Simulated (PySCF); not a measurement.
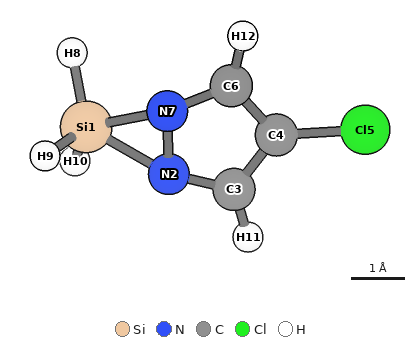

The input geometry (ball-and-stick view, seen at a tilt; atoms are numbered from 1 in the order of the input). Bond lengths as drawn: C–C 1.39 Å, C–Cl 1.71 Å, C–H 1.07 Å, C–N 1.32 Å, H–Si 1.45 to 1.47 Å, N–N 1.35 Å and N–Si 1.87 Å.

# C$_{3}$H$_{5}$ClN$_{2}$Si: saddle-point search

The run: saddle-point search of C$_{3}$H$_{5}$ClN$_{2}$Si. Method and program: PBE0-D3(BJ)/def2-SVP saddle search from the GFN2-xTB point and Hessian, gas phase (PySCF 2.14.0).

The input:
```
{"job": {"xc": "PBE0", "basis": "def2-SVP", "kind": "refine"}, "charge": 0, "multiplicity": 1}
Si    -0.377858    -0.260710     1.857542
N      0.122991    -0.823748     0.150893
C     -0.148441    -0.908398    -1.142019
C      0.210554     0.300171    -1.734723
Cl     0.123744     0.702529    -3.395542
C      0.657608     1.112114    -0.694670
N      0.612603     0.403525     0.422617
H     -0.777532     1.057507     2.369936
H      0.729913    -0.860583     2.571231
H     -1.617694    -1.048685     1.903807
H     -0.549268    -1.795560    -1.588197
H      1.013379     2.121839    -0.720876
```

The first line tells a small driver script what to run in PySCF; the rest is the geometry in Å.

Machine: 1 CPU thread, shared host.

Command:
```bash
OMP_NUM_THREADS=1 python <driver script> task.json out
```

Log:
```
step      E/eV     max force
  0    -26545.94662   0.8692
  1    -26546.11496   0.3139
  2    -26546.13115   0.1543
  3    -26546.13178   0.0136
```

Trajectory as extended XYZ (Å, eV, eV/Å), 4 frames, from step=0 to step=3:
```
12
Properties=species:S:1:pos:R:3:forces:R:3 step=0 energy=-26545.94662
Si   -0.3779   -0.2607    1.8575   -0.3080  -0.0370   0.7140
N     0.1230   -0.8237    0.1509    0.2440  -0.6480  -0.5210
C    -0.1484   -0.9084   -1.1420   -0.0100   0.1520  -0.3350
C     0.2106    0.3002   -1.7347   -0.0070   0.0790  -0.3490
Cl    0.1237    0.7025   -3.3955    0.0380  -0.0230   0.0350
C     0.6576    1.1121   -0.6947   -0.0590   0.0300  -0.3610
N     0.6126    0.4035    0.4226    0.6850   0.4560  -0.2800
H    -0.7775    1.0575    2.3699   -0.2240   0.4860   0.4120
H     0.7299   -0.8606    2.5712    0.3000  -0.2870   0.7570
H    -1.6177   -1.0487    1.9038   -0.5440  -0.3210   0.2320
H    -0.5493   -1.7956   -1.5882   -0.2900  -0.5260  -0.2800
H     1.0134    2.1218   -0.7209    0.1750   0.6390  -0.0220
12
Properties=species:S:1:pos:R:3:forces:R:3 step=1 energy=-26546.11496
Si   -0.3763   -0.2700    1.8974   -0.0790   0.0220   0.0500
N     0.1179   -0.8189    0.1191    0.0530  -0.1940  -0.0620
C    -0.1502   -0.9049   -1.1825   -0.0350   0.0230  -0.0850
C     0.2193    0.3054   -1.7743   -0.0010   0.0270  -0.1180
Cl    0.1699    0.6935   -3.4387    0.0060  -0.0020  -0.0010
C     0.6593    1.1259   -0.7329   -0.0280   0.0400  -0.0820
N     0.6099    0.4154    0.3924    0.1750   0.1120   0.0080
H    -0.7803    1.0520    2.4554   -0.0450   0.1580   0.1070
H     0.7156   -0.8771    2.6688    0.1260  -0.1090   0.2660
H    -1.6292   -1.0730    1.9835   -0.1530  -0.1130   0.0470
H    -0.5649   -1.7985   -1.6313   -0.0780  -0.1530  -0.1020
H     1.0091    2.1501   -0.7571    0.0590   0.1890  -0.0270
12
Properties=species:S:1:pos:R:3:forces:R:3 step=2 energy=-26546.13115
Si   -0.3729   -0.2699    1.8899    0.0570  -0.0560   0.1320
N     0.1691   -0.8417    0.1142    0.0000  -0.0210  -0.0480
C    -0.1406   -0.9107   -1.1840    0.0040  -0.0020   0.0030
C     0.2060    0.3103   -1.7719   -0.0060  -0.0010   0.0120
Cl    0.1007    0.7187   -3.4279    0.0100   0.0010  -0.0200
C     0.6715    1.1240   -0.7337    0.0040  -0.0040   0.0050
N     0.6640    0.3985    0.3887    0.0230   0.0340  -0.0400
H    -0.7842    1.0698    2.4235   -0.0090   0.0160   0.0030
H     0.6759   -0.8784    2.7500   -0.0550   0.0320  -0.0430
H    -1.6379   -1.0731    1.9496   -0.0170  -0.0040  -0.0020
H    -0.5660   -1.8035   -1.6374   -0.0040   0.0060   0.0000
H     1.0144    2.1561   -0.7610   -0.0070  -0.0010  -0.0020
12
Properties=species:S:1:pos:R:3:forces:R:3 step=3 energy=-26546.13178
Si   -0.3714   -0.2715    1.8969   -0.0090   0.0060   0.0080
N     0.1615   -0.8389    0.1128    0.0060  -0.0070  -0.0100
C    -0.1425   -0.9098   -1.1863   -0.0030   0.0020  -0.0020
C     0.2074    0.3101   -1.7745    0.0020   0.0000  -0.0020
Cl    0.1171    0.7135   -3.4333    0.0020   0.0000  -0.0030
C     0.6683    1.1253   -0.7356   -0.0040   0.0040  -0.0040
N     0.6557    0.4015    0.3875    0.0070   0.0000  -0.0030
H    -0.7816    1.0681    2.4338    0.0000   0.0000   0.0070
H     0.6806   -0.8801    2.7451    0.0000  -0.0020   0.0050
H    -1.6379   -1.0735    1.9575   -0.0010  -0.0030   0.0050
H    -0.5674   -1.8023   -1.6405    0.0000  -0.0020   0.0000
H     1.0102    2.1576   -0.7633    0.0010   0.0010   0.0000
```

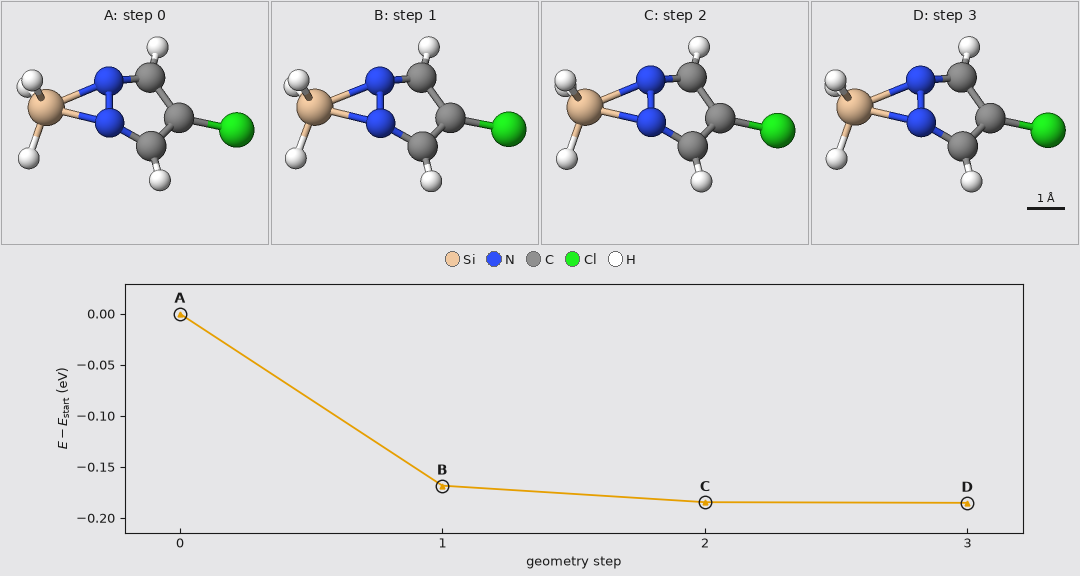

Frames of the saddle-point search (ball-and-stick view, seen at a tilt) above the curves, on which the letters mark them (steps are counted from 0).

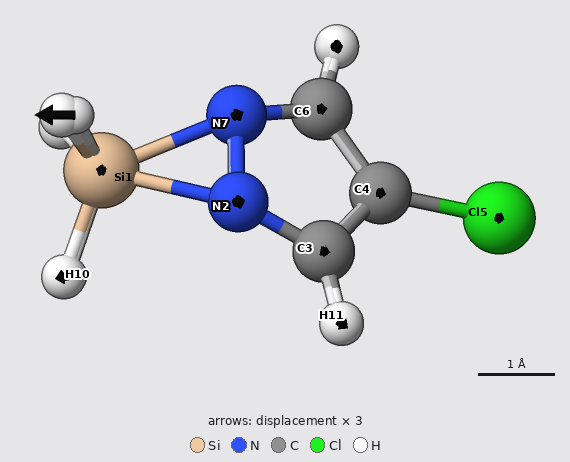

Start (faint) and end (solid) with the displacements as black arrows, magnified 3 times (ball-and-stick view, seen at a tilt). The two geometries are laid on each other by the best rigid fit. The energy falls by 0.185 eV in 3 geometry steps. The largest force component goes from 0.76 to 0.01 eV/Å. The largest move after the best rigid fit is that of H9, 0.18 Å. Largest moves by element: H 0.18 Å, N 0.06 Å, C 0.04 Å, Si 0.04 Å, Cl 0.04 Å. Among the contacts that change: Si1–N2 1.866 → 1.947 Å, Si1–H9 1.448 → 1.482 Å, Si1–H10 1.470 → 1.500 Å, C3–H11 1.071 → 1.088 Å. Among the angles that change: N2–Si1–H9 96.9° → 102.2°, H8–Si1–H9 114.1° → 110.8°. (Atoms are counted from 1 in the order of the input.)

Results in brief:

- outcome: converged
- total energy: −975.552358 hartree
- wall time: 50 s
- peak memory: 0.57 GiB

Hardware used: one thread of Arm Neoverse V1. The machine was shared with other jobs.
